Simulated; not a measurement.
## Molecular dynamics, with input and output: MgH8Cl2O4 (part 1 of 5)

- system: MgH8Cl2O4 (disordered cell, 15 atoms in the cell)
- method: DFT PBE-D3(BJ), scalar-relativistic, plane waves, PAW, no spin polarisation

It belongs to a series of runs on one base structure; here: dynamics from the start. Figures and captions count atoms from 1; the log counts them from 0 in places.

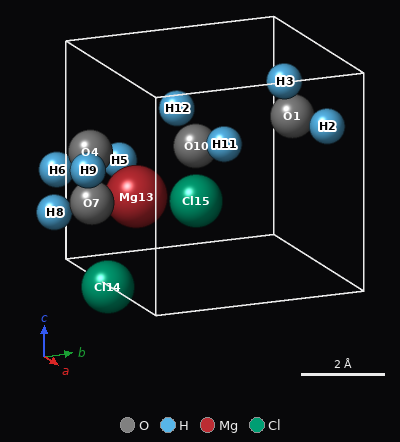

*The starting structure (spheres-only view of the cell of the calculation, seen slightly off an axis; atoms are numbered from 1 in the order of the input).*

**Input**
```yaml
crystal:
  lattice:
    - [5.511272, 0.0, 0.0]
    - [0.0, 5.511272, 0.0]
    - [0.0, 0.0, 5.511272]
  atoms:
    - { symbol: O, position: [0.84497149, 0.72367788, 0.79303462] }
    - { symbol: H, position: [0.98680747, 0.82905928, 0.77162967] }
    - { symbol: H, position: [0.86340542, 0.6767384, 0.963698] }
    - { symbol: O, position: [0.00324888, 0.11621513, 0.47848344] }
    - { symbol: H, position: [-0.04511835, 0.2759574, 0.41015225] }
    - { symbol: H, position: [-0.08900222, -0.00580087, 0.38726516] }
    - { symbol: O, position: [0.55861856, 0.88315423, 0.41633159] }
    - { symbol: H, position: [0.45432937, 0.74753586, 0.36050789] }
    - { symbol: H, position: [0.61189009, 0.84083188, 0.58326536] }
    - { symbol: O, position: [0.52208729, 0.39789222, 0.60901284] }
    - { symbol: H, position: [0.68186192, 0.46598335, 0.65141185] }
    - { symbol: H, position: [0.44836785, 0.33946636, 0.76913427] }
    - { symbol: Mg, position: [0.35070657, 0.18562846, 0.35614318] }
    - { symbol: Cl, position: [0.32375699, 1.0620206, 0.9489517] }
    - { symbol: Cl, position: [0.13404426, 0.56829112, 0.23686537] }
basis:
  ecutwfc: 420.0
kpoints:
  mp_grid: { grid: [1, 1, 1] }
hamiltonian:
  xc: pbe
  dispersion: d3bj
scf:
  occupations: { method: fermi_dirac, width: 0.05 }
  lower_state_search: "off"
md:
  timestep: 0.75
  n_steps: 300
  ensemble: nvt_langevin
  temperature: 500.0
  initial_velocities: maxwell_boltzmann
  seed: 861778
  friction: 0.02
```

Launched with:
```bash
dft run input.yaml --threads 1 --pin off --max-ram 3072MiB --backend cpu --events-out ev --progress --plain --runs-dir out
```

**The program's output**
```
Warning: md: disabling space-group detection — thermal motion breaks the input geometry's symmetry, so no spatial operation reduces the k-mesh or symmetrises the density; time reversal is kept, so that k and −k are solved as one point where they differ and the mesh holds both, and exact exchange and, on two spinor components, a DFT+U term hold to it where the run has them: on two components no moment then forms, and a state that bears one, which a typed moment (crystal.atoms[].spin; refused beside efield: under a hybrid functional) reaches, can lie lower, under hf by electronvolts; crystal.symmetry.detect: false (a key that needs symmetry detection or time reversal refuses this as the deck is read) with time_reversal: false beside it drops time reversal too
Engine: dft, aarch64-unknown-linux-gnu
Pseudopotentials: kind: paw
Pseudopotential: O, paw, valence charge 6, recommended cutoff 420 eV (normal), O.paw
Pseudopotential: H, paw, valence charge 1, recommended cutoff 420 eV (normal), H.paw
Pseudopotential: Mg, paw, valence charge 10, recommended cutoff 420 eV (normal), Mg.paw
Pseudopotential: Cl, paw, valence charge 7, recommended cutoff 420 eV (normal), Cl.paw
Functional definition: PBE
  parameter kappa = 0.804
  parameter beta = 0.06672455060314922
  exchange = pbe_x(kappa = kappa, mu = beta*pi^2/3)
  correlation = pbe_c(beta = beta)
Crystal: 15 atoms, lattice volume = 167.400 Å³
Basis set: ecut = 420 eV, 3239 PW (Γ), exchange–correlation on 80×80×80 points (8 copies of the dense FFT grid, shifted against one another)
Bands: 43, of which v1, the nominal top of the filled ones, is band 28 counted from 1 (27 counted from 0)
Symmetry: 1 space group operations
k-points: 1
Non-local potential: O, projectors of the file, l = 0: 2, l = 1: 2, l = 2: 1
Non-local potential: H, projectors of the file, l = 0: 2, l = 1: 1
Non-local potential: Mg, projectors of the file, l = 0: 3, l = 1: 2, l = 2: 1
Non-local potential: Cl, projectors of the file, l = 0: 2, l = 1: 2, l = 2: 2
PAW form: soft (Blöchl's): semilocal exchange-correlation on the pseudo side does not see the compensation charge
PAW one-centre angular grid: O, 110 points (default); XC on 64 Gauss nodes
PAW one-centre angular grid: H, 110 points (default); XC on 64 Gauss nodes
PAW one-centre angular grid: Mg, 110 points (default); XC on 64 Gauss nodes
PAW one-centre angular grid: Cl, 110 points (default); XC on 64 Gauss nodes
Initial density: superposition of atomic densities (neutral atoms: chi_scale 0, normalization atom), corrected by the library's trained network
Initial wavefunctions: pseudopotential atomic-orbital guess
Functional: x = pbe(κ = 0.804, μ = 0.2195149727645171), c = pbe(β = 0.06672455060314922)
SCF iter   1: F=—  HF=-6487.435195 eV  |F-HF|=—  |Δ(HF+E_count)|=         —  Δρ=3.46e-3  dr2=1.93e-2  ethr=1.77e-3  ⟨swp⟩=6.0  Hψ=202  notcnv=0  defer=2
preconditioner: auto → Resta (q_TF=auto, 2.273 Å⁻¹)  ε∞=2.5  [insulator: Δε(μ)=4.397 eV  Ē_g=16.302 eV  σ=0.050 eV  W_gap=1.00  n_scr=26 (ndim 8)  ℏωp=19.9 eV  f_vac=0.163  D(μ)=0.00/eV (n_scr^D=0)  ε∞_Penn≈2.5]
SCF iter   2: F=—  HF=-6487.429903 eV  |F-HF|=—  |Δ(HF+E_count)|=   5.29e-3  Δρ=1.62e-3  dr2=4.06e-3  ethr=3.45e-5  ⟨swp⟩=2.0  Hψ=66  notcnv=0  defer=6
SCF iter   3: F=—  HF=-6487.428481 eV  |F-HF|=—  |Δ(HF+E_count)|=   1.42e-3  Δρ=6.29e-4  dr2=8.20e-4  ethr=7.25e-6  ⟨swp⟩=2.0  Hψ=67  notcnv=0  defer=6
SCF iter   4: F=—  HF=-6487.428452 eV  |F-HF|=—  |Δ(HF+E_count)|=   2.87e-5  Δρ=2.27e-4  dr2=1.06e-4  ethr=1.46e-6  ⟨swp⟩=2.0  Hψ=52  notcnv=0  defer=6
SCF iter   5: F=—  HF=-6487.428450 eV  |F-HF|=—  |Δ(HF+E_count)|=   2.41e-6  Δρ=7.21e-5  dr2=9.10e-6  ethr=1.90e-7  ⟨swp⟩=2.0  Hψ=55  notcnv=0  defer=6
SCF iter   6: F=—  HF=-6487.428419 eV  |F-HF|=—  |Δ(HF+E_count)|=   3.04e-5  Δρ=2.16e-5  dr2=7.32e-7  ethr=1.63e-8  ⟨swp⟩=2.0  Hψ=58  notcnv=0  defer=6
SCF iter   7: F=—  HF=-6487.428419 eV  |F-HF|=—  |Δ(HF+E_count)|=   4.67e-8  Δρ=1.46e-5  dr2=2.58e-7  ethr=1.31e-9  ⟨swp⟩=2.0  Hψ=61  notcnv=0  defer=6
SCF iter   8: F=-6487.428419 eV  HF=-6487.428419 eV  |F-HF|=3.03e-9  |Δ(HF+E_count)|=   6.27e-8  Δρ=3.13e-6  dr2=1.35e-8  ethr=2.68e-11  ⟨swp⟩=4.0  Hψ=170  notcnv=0
SCF 1 converged in 8 iterations: F = -6487.428419 eV  dr2 = 1.35e-8
  greatest PAW one-centre occupation: 1.000 electrons in one spin orbital (limit 2), on the Mg atom at site 12 (counted from 0), in its partial waves of l = 0
md step     0: t =     0.00 fs  T =   466.7 K  F+E_penalty+E_count = -6487.42841922 eV  E_kin = 0.904820 eV  (8 SCF iters)
Initial density: handed on by an earlier stage of this run
Initial wavefunctions: those handed on with the density
iter 1 solved again at ethr=2.08e-5 eV; its pass at ethr=3.10e-3 eV (dr2=1.16e-2 eV) is discarded
SCF iter   1: F=—  HF=-6487.406784 eV  |F-HF|=—  |Δ(HF+E_count)|=         —  Δρ=3.82e-3  dr2=1.16e-2  ethr=2.08e-5  ⟨swp⟩=3.0  Hψ=200  notcnv=0
preconditioner: auto → Resta (q_TF=auto, 2.273 Å⁻¹)  ε∞=2.5  [insulator: Δε(μ)=4.336 eV  Ē_g=16.295 eV  σ=0.050 eV  W_gap=1.00  n_scr=26 (ndim 8)  ℏωp=19.9 eV  f_vac=0.168  D(μ)=0.00/eV (n_scr^D=0)  ε∞_Penn≈2.5]
SCF iter   2: F=—  HF=-6487.404978 eV  |F-HF|=—  |Δ(HF+E_count)|=   1.81e-3  Δρ=1.70e-3  dr2=1.96e-3  ethr=2.08e-5  ⟨swp⟩=2.0  Hψ=76  notcnv=0
SCF iter   3: F=—  HF=-6487.404932 eV  |F-HF|=—  |Δ(HF+E_count)|=   4.64e-5  Δρ=6.74e-4  dr2=3.90e-4  ethr=3.49e-6  ⟨swp⟩=2.0  Hψ=51  notcnv=0
SCF iter   4: F=—  HF=-6487.404940 eV  |F-HF|=—  |Δ(HF+E_count)|=   8.39e-6  Δρ=1.03e-4  dr2=2.15e-5  ethr=6.96e-7  ⟨swp⟩=2.0  Hψ=58  notcnv=0
SCF iter   5: F=—  HF=-6487.404956 eV  |F-HF|=—  |Δ(HF+E_count)|=   1.56e-5  Δρ=3.92e-5  dr2=2.15e-6  ethr=3.84e-8  ⟨swp⟩=2.0  Hψ=67  notcnv=0
SCF iter   6: F=—  HF=-6487.404940 eV  |F-HF|=—  |Δ(HF+E_count)|=   1.62e-5  Δρ=1.76e-5  dr2=3.73e-7  ethr=3.83e-9  ⟨swp⟩=2.0  Hψ=64  notcnv=0
SCF iter   7: F=—  HF=-6487.404940 eV  |F-HF|=—  |Δ(HF+E_count)|=   2.25e-8  Δρ=4.32e-6  dr2=2.61e-8  ethr=6.66e-10  ⟨swp⟩=2.0  Hψ=67  notcnv=0
SCF iter   8: F=-6487.404940 eV  HF=-6487.404940 eV  |F-HF|=2.43e-9  |Δ(HF+E_count)|=   1.15e-8  Δρ=1.02e-6  dr2=1.66e-9  ethr=2.68e-11  ⟨swp⟩=4.0  Hψ=127  notcnv=0
SCF 2 converged in 8 iterations: F = -6487.404940 eV  dr2 = 1.66e-9
md step     1: t =     0.75 fs  T =   434.9 K  F+E_penalty+E_count = -6487.40493993 eV  E_kin = 0.843300 eV  (8 SCF iters, 3 dispersion substeps)
[... from here on the SCF iterations and repeated set-up lines of each step are left out, up to the last step ...]
md step     2: t =     1.50 fs  T =   390.0 K  F+E_penalty+E_count = -6487.34474795 eV  E_kin = 0.756207 eV  (7 SCF iters, 3 dispersion substeps)
md step     3: t =     2.25 fs  T =   389.8 K  F+E_penalty+E_count = -6487.28882339 eV  E_kin = 0.755772 eV  (7 SCF iters, 3 dispersion substeps)
md step     4: t =     3.00 fs  T =   392.6 K  F+E_penalty+E_count = -6487.25754991 eV  E_kin = 0.761185 eV  (7 SCF iters, 3 dispersion substeps)
md step     5: t =     3.75 fs  T =   393.4 K  F+E_penalty+E_count = -6487.27120153 eV  E_kin = 0.762760 eV  (7 SCF iters, 3 dispersion substeps)
md step     6: t =     4.50 fs  T =   422.1 K  F+E_penalty+E_count = -6487.31197790 eV  E_kin = 0.818412 eV  (7 SCF iters, 3 dispersion substeps)
md step     7: t =     5.25 fs  T =   413.6 K  F+E_penalty+E_count = -6487.32815089 eV  E_kin = 0.801908 eV  (6 SCF iters, 3 dispersion substeps)
md step     8: t =     6.00 fs  T =   400.5 K  F+E_penalty+E_count = -6487.29356705 eV  E_kin = 0.776495 eV  (6 SCF iters, 3 dispersion substeps)
md step     9: t =     6.75 fs  T =   335.2 K  F+E_penalty+E_count = -6487.22030447 eV  E_kin = 0.649988 eV  (6 SCF iters, 3 dispersion substeps)
md step    10: t =     7.50 fs  T =   350.3 K  F+E_penalty+E_count = -6487.17050492 eV  E_kin = 0.679211 eV  (7 SCF iters, 3 dispersion substeps)
md step    11: t =     8.25 fs  T =   329.6 K  F+E_penalty+E_count = -6487.16461759 eV  E_kin = 0.639043 eV  (6 SCF iters, 3 dispersion substeps)
md step    12: t =     9.00 fs  T =   354.3 K  F+E_penalty+E_count = -6487.19141298 eV  E_kin = 0.686861 eV  (6 SCF iters, 3 dispersion substeps)
md step    13: t =     9.75 fs  T =   368.9 K  F+E_penalty+E_count = -6487.21017983 eV  E_kin = 0.715318 eV  (6 SCF iters, 3 dispersion substeps)
md step    14: t =    10.50 fs  T =   346.4 K  F+E_penalty+E_count = -6487.19102923 eV  E_kin = 0.671668 eV  (6 SCF iters, 3 dispersion substeps)
md step    15: t =    11.25 fs  T =   297.1 K  F+E_penalty+E_count = -6487.14636065 eV  E_kin = 0.576144 eV  (6 SCF iters, 3 dispersion substeps)
md step    16: t =    12.00 fs  T =   300.5 K  F+E_penalty+E_count = -6487.10472555 eV  E_kin = 0.582671 eV  (6 SCF iters, 3 dispersion substeps)
md step    17: t =    12.75 fs  T =   301.6 K  F+E_penalty+E_count = -6487.07956427 eV  E_kin = 0.584727 eV  (6 SCF iters, 3 dispersion substeps)
md step    18: t =    13.50 fs  T =   273.3 K  F+E_penalty+E_count = -6487.06385700 eV  E_kin = 0.529884 eV  (6 SCF iters, 3 dispersion substeps)
md step    19: t =    14.25 fs  T =   258.9 K  F+E_penalty+E_count = -6487.06109123 eV  E_kin = 0.502049 eV  (6 SCF iters, 3 dispersion substeps)
md step    20: t =    15.00 fs  T =   284.5 K  F+E_penalty+E_count = -6487.07537332 eV  E_kin = 0.551586 eV  (7 SCF iters, 3 dispersion substeps)
md step    21: t =    15.75 fs  T =   268.6 K  F+E_penalty+E_count = -6487.09061574 eV  E_kin = 0.520790 eV  (6 SCF iters, 3 dispersion substeps)
md step    22: t =    16.50 fs  T =   271.3 K  F+E_penalty+E_count = -6487.09661935 eV  E_kin = 0.526120 eV  (7 SCF iters, 3 dispersion substeps)
md step    23: t =    17.25 fs  T =   283.4 K  F+E_penalty+E_count = -6487.10546849 eV  E_kin = 0.549502 eV  (6 SCF iters, 3 dispersion substeps)
md step    24: t =    18.00 fs  T =   300.8 K  F+E_penalty+E_count = -6487.11237216 eV  E_kin = 0.583152 eV  (6 SCF iters, 3 dispersion substeps)
md step    25: t =    18.75 fs  T =   301.3 K  F+E_penalty+E_count = -6487.11689650 eV  E_kin = 0.584127 eV  (7 SCF iters, 3 dispersion substeps)
md step    26: t =    19.50 fs  T =   255.9 K  F+E_penalty+E_count = -6487.10650260 eV  E_kin = 0.496126 eV  (6 SCF iters, 3 dispersion substeps)
md step    27: t =    20.25 fs  T =   264.1 K  F+E_penalty+E_count = -6487.09789829 eV  E_kin = 0.512008 eV  (7 SCF iters, 3 dispersion substeps)
md step    28: t =    21.00 fs  T =   295.7 K  F+E_penalty+E_count = -6487.11632093 eV  E_kin = 0.573304 eV  (6 SCF iters, 3 dispersion substeps)
md step    29: t =    21.75 fs  T =   307.1 K  F+E_penalty+E_count = -6487.11505391 eV  E_kin = 0.595513 eV  (6 SCF iters, 3 dispersion substeps)
md step    30: t =    22.50 fs  T =   273.9 K  F+E_penalty+E_count = -6487.07901992 eV  E_kin = 0.531086 eV  (8 SCF iters, 3 dispersion substeps)
md step    31: t =    23.25 fs  T =   261.9 K  F+E_penalty+E_count = -6487.04190763 eV  E_kin = 0.507814 eV  (6 SCF iters, 3 dispersion substeps)
md step    32: t =    24.00 fs  T =   273.1 K  F+E_penalty+E_count = -6487.02968463 eV  E_kin = 0.529553 eV  (6 SCF iters, 3 dispersion substeps)
md step    33: t =    24.75 fs  T =   259.1 K  F+E_penalty+E_count = -6487.06475498 eV  E_kin = 0.502306 eV  (6 SCF iters, 3 dispersion substeps)
md step    34: t =    25.50 fs  T =   305.6 K  F+E_penalty+E_count = -6487.13009741 eV  E_kin = 0.592486 eV  (6 SCF iters, 3 dispersion substeps)
md step    35: t =    26.25 fs  T =   396.4 K  F+E_penalty+E_count = -6487.18453133 eV  E_kin = 0.768565 eV  (6 SCF iters, 3 dispersion substeps)
md step    36: t =    27.00 fs  T =   409.8 K  F+E_penalty+E_count = -6487.18980983 eV  E_kin = 0.794534 eV  (6 SCF iters, 3 dispersion substeps)
md step    37: t =    27.75 fs  T =   376.8 K  F+E_penalty+E_count = -6487.13393364 eV  E_kin = 0.730598 eV  (6 SCF iters, 3 dispersion substeps)
md step    38: t =    28.50 fs  T =   362.3 K  F+E_penalty+E_count = -6487.04928404 eV  E_kin = 0.702532 eV  (6 SCF iters, 3 dispersion substeps)
md step    39: t =    29.25 fs  T =   347.8 K  F+E_penalty+E_count = -6487.02689961 eV  E_kin = 0.674429 eV  (7 SCF iters, 3 dispersion substeps)
md step    40: t =    30.00 fs  T =   383.2 K  F+E_penalty+E_count = -6487.09404079 eV  E_kin = 0.743063 eV  (7 SCF iters, 3 dispersion substeps)
md step    41: t =    30.75 fs  T =   412.0 K  F+E_penalty+E_count = -6487.16215982 eV  E_kin = 0.798733 eV  (6 SCF iters, 3 dispersion substeps)
md step    42: t =    31.50 fs  T =   390.8 K  F+E_penalty+E_count = -6487.17019172 eV  E_kin = 0.757753 eV  (6 SCF iters, 3 dispersion substeps)
md step    43: t =    32.25 fs  T =   401.2 K  F+E_penalty+E_count = -6487.12253491 eV  E_kin = 0.777838 eV  (6 SCF iters, 3 dispersion substeps)
md step    44: t =    33.00 fs  T =   357.6 K  F+E_penalty+E_count = -6487.05134145 eV  E_kin = 0.693421 eV  (7 SCF iters, 3 dispersion substeps)
md step    45: t =    33.75 fs  T =   336.3 K  F+E_penalty+E_count = -6486.99725246 eV  E_kin = 0.652096 eV  (6 SCF iters, 3 dispersion substeps)
md step    46: t =    34.50 fs  T =   328.7 K  F+E_penalty+E_count = -6486.98674381 eV  E_kin = 0.637385 eV  (6 SCF iters, 3 dispersion substeps)
md step    47: t =    35.25 fs  T =   341.4 K  F+E_penalty+E_count = -6487.02470893 eV  E_kin = 0.661858 eV  (6 SCF iters, 3 dispersion substeps)
md step    48: t =    36.00 fs  T =   432.4 K  F+E_penalty+E_count = -6487.10056930 eV  E_kin = 0.838442 eV  (7 SCF iters, 3 dispersion substeps)
md step    49: t =    36.75 fs  T =   441.3 K  F+E_penalty+E_count = -6487.14340770 eV  E_kin = 0.855622 eV  (6 SCF iters, 3 dispersion substeps)
md step    50: t =    37.50 fs  T =   428.8 K  F+E_penalty+E_count = -6487.11048586 eV  E_kin = 0.831312 eV  (8 SCF iters, 3 dispersion substeps)
md step    51: t =    38.25 fs  T =   390.7 K  F+E_penalty+E_count = -6487.04498834 eV  E_kin = 0.757592 eV  (6 SCF iters, 3 dispersion substeps)
md step    52: t =    39.00 fs  T =   409.6 K  F+E_penalty+E_count = -6487.02188753 eV  E_kin = 0.794264 eV  (6 SCF iters, 3 dispersion substeps)
md step    53: t =    39.75 fs  T =   375.3 K  F+E_penalty+E_count = -6487.05503101 eV  E_kin = 0.727630 eV  (6 SCF iters, 3 dispersion substeps)
md step    54: t =    40.50 fs  T =   396.4 K  F+E_penalty+E_count = -6487.08867254 eV  E_kin = 0.768613 eV  (6 SCF iters, 3 dispersion substeps)
md step    55: t =    41.25 fs  T =   372.6 K  F+E_penalty+E_count = -6487.06604232 eV  E_kin = 0.722462 eV  (6 SCF iters, 3 dispersion substeps)
md step    56: t =    42.00 fs  T =   353.6 K  F+E_penalty+E_count = -6486.99790722 eV  E_kin = 0.685535 eV  (7 SCF iters, 3 dispersion substeps)
md step    57: t =    42.75 fs  T =   320.4 K  F+E_penalty+E_count = -6486.93562977 eV  E_kin = 0.621151 eV  (6 SCF iters, 3 dispersion substeps)
md step    58: t =    43.50 fs  T =   346.4 K  F+E_penalty+E_count = -6486.91765869 eV  E_kin = 0.671641 eV  (6 SCF iters, 3 dispersion substeps)
md step    59: t =    44.25 fs  T =   397.7 K  F+E_penalty+E_count = -6486.94042675 eV  E_kin = 0.771185 eV  (6 SCF iters, 3 dispersion substeps)
md step    60: t =    45.00 fs  T =   388.9 K  F+E_penalty+E_count = -6486.97540993 eV  E_kin = 0.754130 eV  (8 SCF iters, 3 dispersion substeps)
md step    61: t =    45.75 fs  T =   406.2 K  F+E_penalty+E_count = -6486.99194636 eV  E_kin = 0.787584 eV  (6 SCF iters, 3 dispersion substeps)
md step    62: t =    46.50 fs  T =   379.3 K  F+E_penalty+E_count = -6486.97406824 eV  E_kin = 0.735405 eV  (6 SCF iters, 3 dispersion substeps)
md step    63: t =    47.25 fs  T =   356.1 K  F+E_penalty+E_count = -6486.90976919 eV  E_kin = 0.690503 eV  (6 SCF iters, 3 dispersion substeps)
md step    64: t =    48.00 fs  T =   304.6 K  F+E_penalty+E_count = -6486.82362074 eV  E_kin = 0.590521 eV  (6 SCF iters, 3 dispersion substeps)
md step    65: t =    48.75 fs  T =   337.6 K  F+E_penalty+E_count = -6486.80898681 eV  E_kin = 0.654560 eV  (7 SCF iters, 3 dispersion substeps)
md step    66: t =    49.50 fs  T =   358.4 K  F+E_penalty+E_count = -6486.87310476 eV  E_kin = 0.694818 eV  (7 SCF iters, 3 dispersion substeps)
md step    67: t =    50.25 fs  T =   360.8 K  F+E_penalty+E_count = -6486.89306797 eV  E_kin = 0.699582 eV  (6 SCF iters, 3 dispersion substeps)
md step    68: t =    51.00 fs  T =   312.7 K  F+E_penalty+E_count = -6486.82060987 eV  E_kin = 0.606330 eV  (6 SCF iters, 3 dispersion substeps)
md step    69: t =    51.75 fs  T =   264.8 K  F+E_penalty+E_count = -6486.70495200 eV  E_kin = 0.513492 eV  (6 SCF iters, 3 dispersion substeps)
md step    70: t =    52.50 fs  T =   199.5 K  F+E_penalty+E_count = -6486.60140719 eV  E_kin = 0.386809 eV  (7 SCF iters, 3 dispersion substeps)
md step    71: t =    53.25 fs  T =   170.1 K  F+E_penalty+E_count = -6486.56849885 eV  E_kin = 0.329784 eV  (6 SCF iters, 3 dispersion substeps)
md step    72: t =    54.00 fs  T =   201.5 K  F+E_penalty+E_count = -6486.62422581 eV  E_kin = 0.390741 eV  (6 SCF iters, 3 dispersion substeps)
md step    73: t =    54.75 fs  T =   259.2 K  F+E_penalty+E_count = -6486.71869071 eV  E_kin = 0.502558 eV  (6 SCF iters, 3 dispersion substeps)
md step    74: t =    55.50 fs  T =   269.6 K  F+E_penalty+E_count = -6486.75892433 eV  E_kin = 0.522754 eV  (6 SCF iters, 3 dispersion substeps)
SCF 300 converged in 6 iterations: F = -6487.281933 eV  dr2 = 5.79e-9
md step   299: t =   224.25 fs  T =   414.9 K  F+E_penalty+E_count = -6487.28193336 eV  E_kin = 0.804465 eV  (6 SCF iters, 3 dispersion substeps)
iter 1 solved again at ethr=1.79e-5 eV; its pass at ethr=3.10e-3 eV (dr2=1.00e-2 eV) is discarded
SCF iter   1: F=—  HF=-6487.290913 eV  |F-HF|=—  |Δ(HF+E_count)|=         —  Δρ=3.64e-3  dr2=1.03e-2  ethr=1.79e-5  ⟨swp⟩=3.0  Hψ=237  notcnv=0
preconditioner: auto → Resta (q_TF=auto, 2.273 Å⁻¹)  ε∞=2.5  [insulator: Δε(μ)=4.122 eV  Ē_g=16.377 eV  σ=0.050 eV  W_gap=1.00  n_scr=26 (ndim 8)  ℏωp=19.9 eV  f_vac=0.179  D(μ)=0.00/eV (n_scr^D=0)  ε∞_Penn≈2.5]
SCF iter   2: F=—  HF=-6487.289249 eV  |F-HF|=—  |Δ(HF+E_count)|=   1.66e-3  Δρ=1.57e-3  dr2=1.47e-3  ethr=1.79e-5  ⟨swp⟩=2.0  Hψ=79  notcnv=0
SCF iter   3: F=—  HF=-6487.289263 eV  |F-HF|=—  |Δ(HF+E_count)|=   1.37e-5  Δρ=6.69e-4  dr2=2.98e-4  ethr=2.62e-6  ⟨swp⟩=2.0  Hψ=53  notcnv=0
SCF iter   4: F=—  HF=-6487.289310 eV  |F-HF|=—  |Δ(HF+E_count)|=   4.72e-5  Δρ=7.65e-5  dr2=1.09e-5  ethr=5.32e-7  ⟨swp⟩=3.0  Hψ=79  notcnv=0
SCF iter   5: F=—  HF=-6487.289315 eV  |F-HF|=—  |Δ(HF+E_count)|=   4.75e-6  Δρ=5.07e-5  dr2=3.19e-6  ethr=1.95e-8  ⟨swp⟩=2.0  Hψ=62  notcnv=0
SCF iter   6: F=—  HF=-6487.289314 eV  |F-HF|=—  |Δ(HF+E_count)|=   5.21e-7  Δρ=1.22e-5  dr2=2.04e-7  ethr=5.69e-9  ⟨swp⟩=2.0  Hψ=63  notcnv=0
SCF iter   7: F=-6487.289314 eV  HF=-6487.289314 eV  |F-HF|=3.01e-9  |Δ(HF+E_count)|=   3.87e-8  Δρ=2.38e-6  dr2=9.24e-9  ethr=2.68e-11  ⟨swp⟩=4.0  Hψ=169  notcnv=0
SCF 301 converged in 7 iterations: F = -6487.289314 eV  dr2 = 9.24e-9
md step   300: t =   225.00 fs  T =   413.4 K  F+E_penalty+E_count = -6487.28931420 eV  E_kin = 0.801597 eV  (7 SCF iters, 3 dispersion substeps)
```

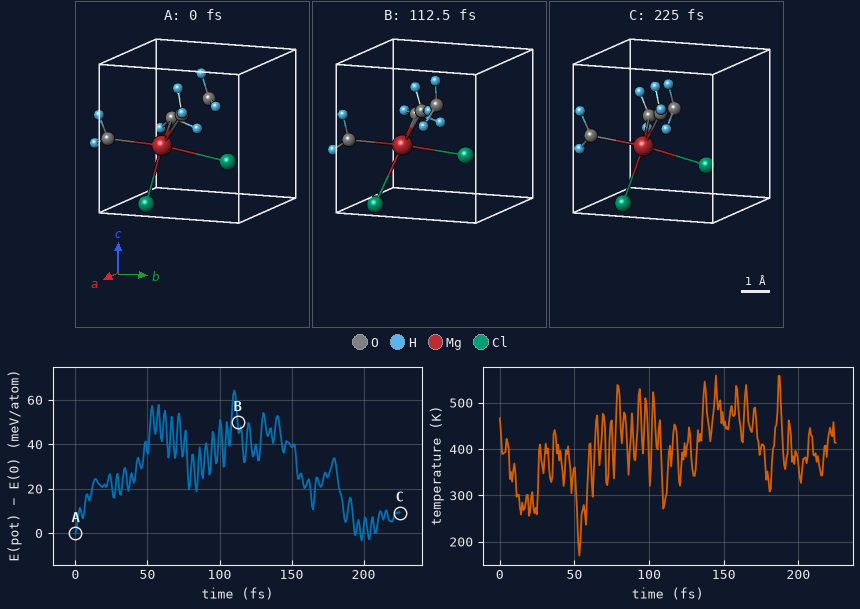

*Frames of the molecular dynamics (ball-and-stick, simulation cell, seen slightly off an axis) above the curves, on which the letters mark them.*

The trajectory kept here has 301 frames over 225 fs. The temperature starts at 467 K, ranges from 170 to 559 K and averages 424 K over the second half. The potential energy ends 9.3 meV/atom above its first value. With the common drift removed, the root-mean-square displacement is 0.67 Å, and H6 has moved furthest (1.57 Å).

A run of the PBE-D3(BJ) dynamics calculation behind this (15 atoms in its input) took 4.1 min of wall time on one thread of Arm Neoverse V1. The host was shared, so the time is rough. The program was a development build.
